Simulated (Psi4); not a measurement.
# Single-point calculation, with input and output: SnS

SnS, multiplicity 3, computed with wB97X/def2-TZVP, UKS, core potentials def2 (Psi4 1.11).

The geometry is that of the parent species in another charge or spin state.

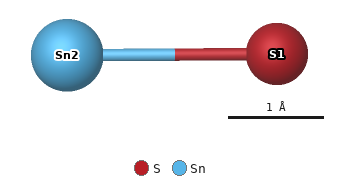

Fig. 1: The input geometry (ball-and-stick view, seen at a tilt; atoms are numbered from 1 in the order of the input). Sticks mark near contacts.

**Results in brief**

```csv
quantity,value
outcome,converged
total energy,−612.467756 hartree
basis functions,87
⟨S²⟩,2.012
dipole moment,2.50 D
hardware,"1 thread of Intel Xeon (Granite Rapids), 64 GiB of memory available, shared host"
wall time,22 s
peak memory,0.62 GiB
```

**Input (job.in)**
```
memory 1600 MB

molecule mol {
  0 3
  S      0.000000     0.000000     0.000000
  Sn     0.000000     0.000000     2.209026
  symmetry c1
  no_reorient
  no_com
}

set {
  reference            uks
  puream               true
  e_convergence        1e-09
  d_convergence        1e-08
  scf_type             pk
  dft_radial_points    99
  dft_spherical_points 590
  maxiter              100
}

E, wfn = energy('wb97x/def2-TZVP', return_wfn=True)
oeprop(wfn, 'QUADRUPOLE', 'MAYER_INDICES', 'LOWDIN_CHARGES')
print_variables()
```

Launched with:
```bash
psi4 -n 1 job.in job.out
```

**Output**
```
Psi4 1.11 release

   => Loading Basis Set <=

    Name: DEF2-TZVP
    Role: ORBITAL
    Keyword: BASIS

    !!!  WARNING: ECP capability is in beta. Please check occupations closely.  !!!

         ---------------------------------------------------------
                                   SCF
                              UKS Reference
                        1 Threads,   1525 MiB Core
         ---------------------------------------------------------

  ==> Geometry <==

    Molecular point group: c1
    Full point group: C_inf_v

    Geometry (in Angstrom), charge = 0, multiplicity = 3:

       Center              X                  Y                   Z               Mass
    ------------   -----------------  -----------------  -----------------  -----------------
         S            0.000000000000     0.000000000000     0.000000000000    31.972071174400
         SN           0.000000000000     0.000000000000     2.209026000000   119.902201630000

  Running in c1 symmetry.

  Rotational constants: A = ************  B =      0.02881  C =      0.02881 [cm^-1]
  Rotational constants: A = ************  B =    863.75065  C =    863.75065 [MHz]
  Nuclear repulsion =   84.322401889267027

  Charge       = 0
  Multiplicity = 3
  Electrons    = 38
  Nalpha       = 20
  Nbeta        = 18

  ==> Algorithm <==

  SCF Algorithm Type is PK.
  DIIS enabled.
  MOM disabled.
  Fractional occupation disabled.
  Guess Type is SAD.
  Energy threshold   = 1.00e-09
  Density threshold  = 1.00e-08
  Integral threshold = 1.00e-12

  ==> Primary Basis <==

  Basis Set: DEF2-TZVP
    Blend: DEF2-TZVP
    Number of shells: 29
    Number of basis functions: 87
    Number of Cartesian functions: 101
    Spherical Harmonics?: true
    Max angular momentum: 3

  Core potential: DEF2-TZVP
    Number of shells: 4
    Number of ECP primitives: 18
    Number of ECP core electrons: 28
    Max angular momentum: 3

  ==> DFT Potential <==

   => LibXC <=

    Version 7.1.2

   => Composite Functional: WB97X <=

    wB97X Hyb-GGA Exchange-Correlation Functional

    Deriv               =              1
    GGA                 =           TRUE
    Meta                =          FALSE

    Exchange Hybrid     =           TRUE
    MP2 Hybrid          =          FALSE

   => Exchange-Correlation Functionals <=

    1.0000   wB97X range-separated functional

   => Exact (HF) Exchange <=

    0.8423            HF,LR [omega = 0.3000]
    0.1577               HF

   => LibXC Density Thresholds  <==

    XC_HYB_GGA_XC_WB97X:  1.00E-14

   => Molecular Quadrature <=

    Radial Scheme          =       TREUTLER
    Pruning Scheme         =           NONE
    Nuclear Scheme         =       TREUTLER

    Blocking Scheme        =         OCTREE
    BS radius alpha        =              1
    Pruning alpha          =              1
    Radial Points          =             99
    Spherical Points       =            590
    Total Points           =         109442
    Total Blocks           =            954
    Max Points             =            256
    Max Functions          =             86
    Weights Tolerance      =       1.00E-15

  ==> Integral Setup <==

  Using in-core PK algorithm.
   Calculation information:
      Number of atoms:                   2
      Number of AO shells:              29
      Number of primitives:             56
      Number of atomic orbitals:       101
      Number of basis functions:        87

      Integral cutoff                 1.00e-12
      Number of threads:                 1

  Performing in-core PK
  Using 21986118 doubles for integral storage.
  We computed 88347 shell quartets total.
  Whereas there are 94830 unique shell quartets.

  Computing range-separated integrals for PK
  We computed 88347 wK shell quartets total.
  Whereas there are 94830 wK unique shell quartets.

  ==> DiskJK: Disk-Based J/K Matrices <==

    J tasked:                  Yes
    K tasked:                  Yes
    wK tasked:                 Yes
    Omega:               3.000E-01
    Memory [MiB]:              919
    Schwarz Cutoff:          1E-12

  Cached 100.0% of DFT collocation blocks in 0.220 [GiB].

  Minimum eigenvalue in the overlap matrix is 3.9088413760E-03.
  Reciprocal condition number of the overlap matrix is 9.7188602506E-04.
    Using symmetric orthogonalization.

  ==> Pre-Iterations <==

  SCF Guess: Superposition of Atomic Densities via on-the-fly atomic UHF (no occupation information).

 WARNING: Atomic UHF is not converging! Try casting from a smaller basis or call Rob at CCMST.
   -------------------------
    Irrep   Nso     Nmo
   -------------------------
     A         87      87
   -------------------------
    Total      87      87
   -------------------------

  ==> Iterations <==

                        Total Energy        Delta E     RMS |[F,P]|

   @UKS iter SAD:  -611.04827864259926   -6.11048e+02   0.00000e+00
   @UKS iter   1:  -612.29529389322749   -1.24702e+00   7.20495e-03 DIIS/ADIIS
   @UKS iter   2:  -612.36777961061955   -7.24857e-02   6.06524e-03 DIIS/ADIIS
   @UKS iter   3:  -612.46186220987784   -9.40826e-02   8.46488e-04 DIIS/ADIIS
   @UKS iter   4:  -612.46551633204206   -3.65412e-03   4.37967e-04 DIIS/ADIIS
   @UKS iter   5:  -612.46702019612144   -1.50386e-03   1.61467e-04 DIIS/ADIIS
   @UKS iter   6:  -612.46749060491982   -4.70409e-04   7.66290e-05 DIIS
   @UKS iter   7:  -612.46770364916813   -2.13044e-04   3.55068e-05 DIIS
   @UKS iter   8:  -612.46775058645858   -4.69373e-05   1.42303e-05 DIIS
   @UKS iter   9:  -612.46775554420628   -4.95775e-06   4.89748e-06 DIIS
   @UKS iter  10:  -612.46775617351284   -6.29307e-07   1.76590e-06 DIIS
   @UKS iter  11:  -612.46775633194488   -1.58432e-07   1.37231e-06 DIIS
   @UKS iter  12:  -612.46775645996604   -1.28021e-07   1.39107e-06 DIIS
   @UKS iter  13:  -612.46775636922428    9.07418e-08   1.33914e-06 DIIS
   @UKS iter  14:  -612.46775589138133    4.77843e-07   9.54540e-07 DIIS
   @UKS iter  15:  -612.46775564407551    2.47306e-07   4.43598e-07 DIIS
   @UKS iter  16:  -612.46775561822608    2.58494e-08   1.80506e-07 DIIS
   @UKS iter  17:  -612.46775561755919    6.66887e-10   6.27658e-08 DIIS
   @UKS iter  18:  -612.46775561760296   -4.37694e-11   2.46224e-08 DIIS
   @UKS iter  19:  -612.46775561761979   -1.68257e-11   1.51938e-08 DIIS
   @UKS iter  20:  -612.46775561763081   -1.10276e-11   1.34172e-08 DIIS
   @UKS iter  21:  -612.46775561764161   -1.08002e-11   1.32062e-08 DIIS
   @UKS iter  22:  -612.46775561764161    0.00000e+00   1.32171e-08 DIIS
   @UKS iter  23:  -612.46775561763843    3.18323e-12   1.31541e-08 DIIS
   @UKS iter  24:  -612.46775561763343    5.00222e-12   1.30651e-08 DIIS
   @UKS iter  25:  -612.46775561762831    5.11591e-12   1.29652e-08 DIIS
   @UKS iter  26:  -612.46775561762718    1.13687e-12   1.29480e-08 DIIS
   @UKS iter  27:  -612.46775561762615    1.02318e-12   1.29570e-08 DIIS
   @UKS iter  28:  -612.46775561762854   -2.38742e-12   1.30059e-08 DIIS
   @UKS iter  29:  -612.46775561762206    6.48015e-12   1.28485e-08 DIIS
   @UKS iter  30:  -612.46775561760069    2.13731e-11   1.23105e-08 DIIS
   @UKS iter  31:  -612.46775561753464    6.60521e-11   1.03973e-08 DIIS
   @UKS iter  32:  -612.46775561741822    1.16415e-10   4.83944e-09 DIIS
  Energy and wave function converged.

  ==> Post-Iterations <==

   Electrons on quadrature grid:
      Nalpha   =   19.9999998248 ; deviation = -1.752e-07
      Nbeta    =   17.9999998292 ; deviation = -1.708e-07
      Ntotal   =   37.9999996539 ; deviation = -3.461e-07

   @Spin Contamination Metric:   1.177134150E-02
   @S^2 Expected:                2.000000000E+00
   @S^2 Observed:                2.011771342E+00
   @S   Expected:                1.000000000E+00
   @S   Observed:                1.000000000E+00

    Orbital Energies [Eh]
    ---------------------

    Alpha Occupied:

       1A    -88.843021     2A     -8.030382     3A     -5.998797
       4A     -5.985558     5A     -5.983999     6A     -5.231140
       7A     -3.583139     8A     -3.580246     9A     -3.572532
      10A     -1.175730    11A     -1.168436    12A     -1.160816
      13A     -1.159235    14A     -1.158856    15A     -0.833742
      16A     -0.573508    17A     -0.402334    18A     -0.390075
      19A     -0.379196    20A     -0.240528

    Alpha Virtual:

      21A     -0.032670    22A      0.068832    23A      0.157294
      24A      0.157837    25A      0.187303    26A      0.216318
      27A      0.234584    28A      0.236270    29A      0.267127
      30A      0.271459    31A      0.274310    32A      0.391923
      33A      0.394376    34A      0.448850    35A      0.471406
      36A      0.471430    37A      0.541698    38A      0.551032
      39A      0.553064    40A      0.767327    41A      0.777892
      42A      0.814979    43A      0.816204    44A      0.832607
      45A      0.837306    46A      0.838188    47A      0.930973
      48A      1.017045    49A      1.024000    50A      1.047067
      51A      1.172860    52A      1.178837    53A      1.183995
      54A      1.184009    55A      1.363719    56A      1.599296
      57A      1.599362    58A      1.648129    59A      1.651387
      60A      1.697998    61A      1.781463    62A      1.781465
      63A      1.801102    64A      1.801173    65A      1.918426
      66A      1.940185    67A      1.942252    68A      2.112279
      69A      2.118028    70A      2.321380    71A      2.346982
      72A      2.347354    73A      2.384568    74A      2.384929
      75A      2.463864    76A      2.474974    77A      2.721760
      78A      3.398924    79A      8.946499    80A      8.950855
      81A      9.211024    82A     18.429670    83A     36.268002
      84A     37.218148    85A     37.218275    86A     37.505310
      87A    114.428836

    Beta Occupied:

       1A    -88.838430     2A     -8.027263     3A     -5.988432
       4A     -5.982667     5A     -5.979113     6A     -5.227940
       7A     -3.581800     8A     -3.577005     9A     -3.568026
      10A     -1.170084    11A     -1.165579    12A     -1.156488
      13A     -1.153653    14A     -1.153172    15A     -0.792305
      16A     -0.499772    17A     -0.366179    18A     -0.356384

    Beta Virtual:

      19A     -0.138187    20A     -0.029322    21A     -0.017115
      22A      0.082237    23A      0.166873    24A      0.182269
      25A      0.208844    26A      0.222392    27A      0.228344
      28A      0.231376    29A      0.265250    30A      0.273741
      31A      0.278786    32A      0.396959    33A      0.402840
      34A      0.453633    35A      0.481751    36A      0.482217
      37A      0.568228    38A      0.569616    39A      0.577667
      40A      0.766429    41A      0.780814    42A      0.829699
      43A      0.829824    44A      0.839585    45A      0.850278
      46A      0.850381    47A      0.942504    48A      1.029724
      49A      1.046334    50A      1.059871    51A      1.181456
      52A      1.192686    53A      1.193679    54A      1.195347
      55A      1.381216    56A      1.606849    57A      1.606887
      58A      1.662216    59A      1.667393    60A      1.720739
      61A      1.792466    62A      1.792467    63A      1.826785
      64A      1.826812    65A      1.947483    66A      1.952079
      67A      1.960412    68A      2.136449    69A      2.146294
      70A      2.332829    71A      2.349817    72A      2.349852
      73A      2.387267    74A      2.388270    75A      2.465182
      76A      2.479619    77A      2.735030    78A      3.410919
      79A      8.949680    80A      8.955156    81A      9.225319
      82A     18.434826    83A     36.270440    84A     37.217151
      85A     37.222206    86A     37.506782    87A    114.421908

    Final Occupation by Irrep:
              A
    DOCC [    18 ]
    SOCC [     2 ]
    NA   [    20 ]
    NB   [    18 ]

  @UKS Final Energy:  -612.46775561741822

   => Energetics <=

    Nuclear Repulsion Energy =             84.3224018892670273
    One-Electron Energy =               -1094.2734288323654255
    Two-Electron Energy =                 429.5334727665371020
    DFT Exchange-Correlation Energy =     -32.0502014408568741
    Empirical Dispersion Energy =           0.0000000000000000
    VV10 Nonlocal Energy =                  0.0000000000000000
    Total Energy =                       -612.4677556174182200

  UHF NO Occupations:
  HONO-2 :   18  A 1.9966972
  HONO-1 :   19  A 1.0000000
  HONO-0 :   20  A 1.0000000
  LUNO+0 :   21  A 0.0033028
  LUNO+1 :   22  A 0.0013225
  LUNO+2 :   23  A 0.0006646
  LUNO+3 :   24  A 0.0005100

Computation Completed

Properties will be evaluated at   0.000000,   0.000000,   0.000000 [a0]

Properties computed using the SCF density matrix

 Multipole Moments:

 ------------------------------------------------------------------------------------
     Multipole            Electronic (a.u.)      Nuclear  (a.u.)        Total (a.u.)
 ------------------------------------------------------------------------------------

 L = 1.  Multiply by 2.5417464519 to convert [e a0] to [Debye]
 Dipole X            :         -0.0000003            0.0000000           -0.0000003
 Dipole Y            :          0.0000046            0.0000000            0.0000046
 Dipole Z            :        -90.8537166           91.8379912            0.9842746
 Magnitude           :                                                    0.9842746

 ------------------------------------------------------------------------------------

	total time  =         20 seconds =       0.33 minutes

Properties will be evaluated at   0.000000,   0.000000,   0.000000 [a0]
OEProp: No title given, name of density matrix used for the following properties is 'SCF alpha density'

 Multipole Moments:

 ------------------------------------------------------------------------------------
     Multipole            Electronic (a.u.)      Nuclear  (a.u.)        Total (a.u.)
 ------------------------------------------------------------------------------------

 L = 1.  Multiply by 2.5417464519 to convert [e a0] to [Debye]
 Dipole X            :         -0.0000003            0.0000000           -0.0000003
 Dipole Y            :          0.0000046            0.0000000            0.0000046
 Dipole Z            :        -90.8537166           91.8379912            0.9842746
 Magnitude           :                                                    0.9842746

 L = 2.  Multiply by 1.3450342976 to convert [e a0^2] to [Debye ang]
 Quadrupole XX       :        -30.6522301            0.0000000          -30.6522301
 Quadrupole XY       :         -0.0919186            0.0000000           -0.0919186
 Quadrupole XZ       :         -0.0000006            0.0000000           -0.0000006
 Quadrupole YY       :        -26.6336202            0.0000000          -26.6336202
 Quadrupole YZ       :          0.0000067            0.0000000            0.0000067
 Quadrupole ZZ       :       -404.5349673          383.3734828          -21.1614845
 Traceless XX        :        123.2880425         -127.7911609           -4.5031185
 Traceless YY        :        127.3066523         -127.7911609           -0.4845087
 Traceless ZZ        :       -250.5946947          255.5823219            4.9876271

 ------------------------------------------------------------------------------------
  Lowdin Charges: (a.u.)
   Center  Symbol    Alpha    Beta     Spin     Total
       1     S     8.35583  7.63262  0.72321  0.01154
       2    SN    11.64417 10.36738  1.27679 -0.01154

  Total alpha = 20.00000, Total beta = 18.00000, Total charge =  0.00000

  Mayer Bond Indices:

  Total Bond Index:
  Irrep: 1 Size: 2 x 2

                 1                   2

    1     0.00000000000000     1.65998236126726
    2     1.65998236126726     0.00000000000000

  Alpha Contribution:
  Irrep: 1 Size: 2 x 2

                 1                   2

    1     0.00000000000000     0.69444495609044
    2     0.69444495609044     0.00000000000000

  Beta Contribution:
  Irrep: 1 Size: 2 x 2

                 1                   2

    1     0.00000000000000     0.96553740517682
    2     0.96553740517682     0.00000000000000

  Atomic Valences:

 #  #
 Irrep: 1
      1:    1.659982361267258
      2:    1.659982361267258

  Variable Map:
  ----------------------------------------------------------------------------
  "CURRENT ENERGY"              =>    -612.467755617418
  "CURRENT REFERENCE ENERGY"    =>    -612.467755617418
  "DD SOLVATION ENERGY"         =>       0.000000000000
  "DFT FUNCTIONAL TOTAL ENERGY" =>    -612.467755617418
  "DFT TOTAL ENERGY"            =>    -612.467755617418
  "DFT VV10 ENERGY"             =>       0.000000000000
  "DFT XC ENERGY"               =>     -32.050201440857
  "GRID ELECTRONS ALPHA"        =>      19.999999824786
  "GRID ELECTRONS BETA"         =>      17.999999829157
  "GRID ELECTRONS TOTAL"        =>      37.999999653942
  "NUCLEAR REPULSION ENERGY"    =>      84.322401889267
  "ONE-ELECTRON ENERGY"         =>   -1094.273428832365
  "PCM POLARIZATION ENERGY"     =>       0.000000000000
  "PE ENERGY"                   =>       0.000000000000
  "SCF ITERATION ENERGY"        =>    -612.467755617418
  "SCF ITERATIONS"              =>      32.000000000000
  "SCF TOTAL ENERGY"            =>    -612.467755617418
  "TWO-ELECTRON ENERGY"         =>     429.533472766537
  "XC GRID RADIAL POINTS"       =>      99.000000000000
  "XC GRID SPHERICAL POINTS"    =>     590.000000000000
  "XC GRID TOTAL POINTS"        =>  109442.000000000000

  Array Variable Map:
  ----------------------------------------------------------------------------
  "CURRENT DIPOLE"              =>      -0.000000308520 ... 0.984274615389 1 by 3
  "DIPOLE"                      =>      -0.000000308520 ... 0.984274615389 1 by 3
  "QUADRUPOLE"                  =>     -30.652230075675 ... -21.161484462885 1 by 6
  "SCF DIPOLE"                  =>      -0.000000308520 ... 0.984274615389 1 by 3
  "SCF TOTAL ENERGIES"          =>    -611.048278642599 ... -612.467755617418 1 by 33

    Psi4 run time: 0:00:20.25
```
